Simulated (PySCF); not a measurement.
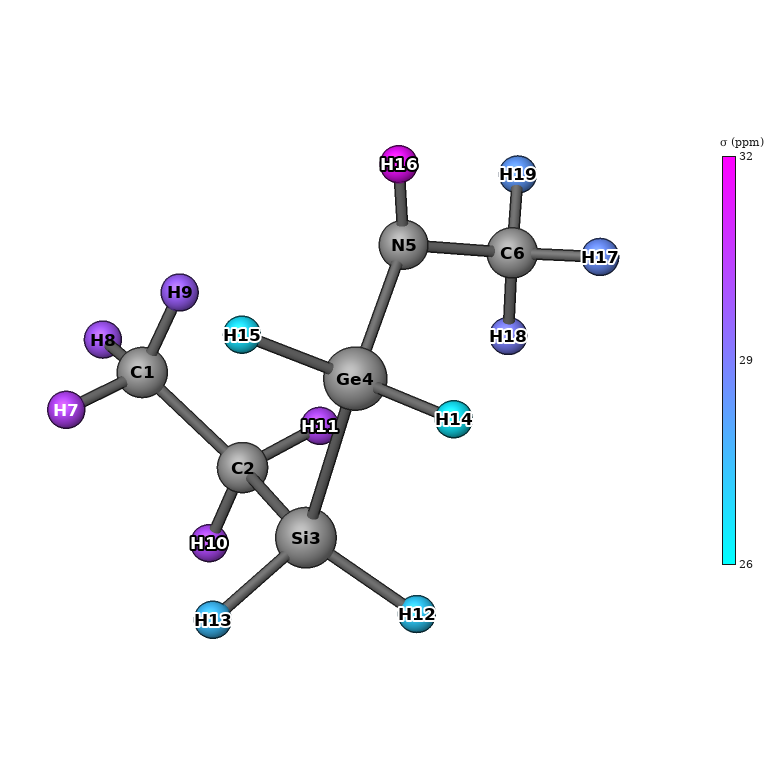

Atoms are coloured by their isotropic NMR shieldings (H only, the others grey). The geometry was computed by an optimisation with PBE0-D3(BJ)/def2-SVP. No frequency run is at hand to confirm it as a minimum. Method: GIAO PBE0/pcSseg-1 NMR shielding, non-relativistic, IEF-PCM chloroform (PySCF 2.14.0).

Give the isotropic NMR shieldings of the H atoms atom by atom.

```csv
atom,σ (ppm)
H7,30.37
H8,29.93
H9,29.71
H10,30.23
H11,30.30
H12,27.13
H13,27.48
H14,26.48
H15,26.68
H16,31.59
H17,28.56
H18,28.93
H19,28.30
```

The PBE0/pcSseg-1 NMR shielding run behind this (19 atoms in its input) needed 57 s on one thread (processor not recorded).
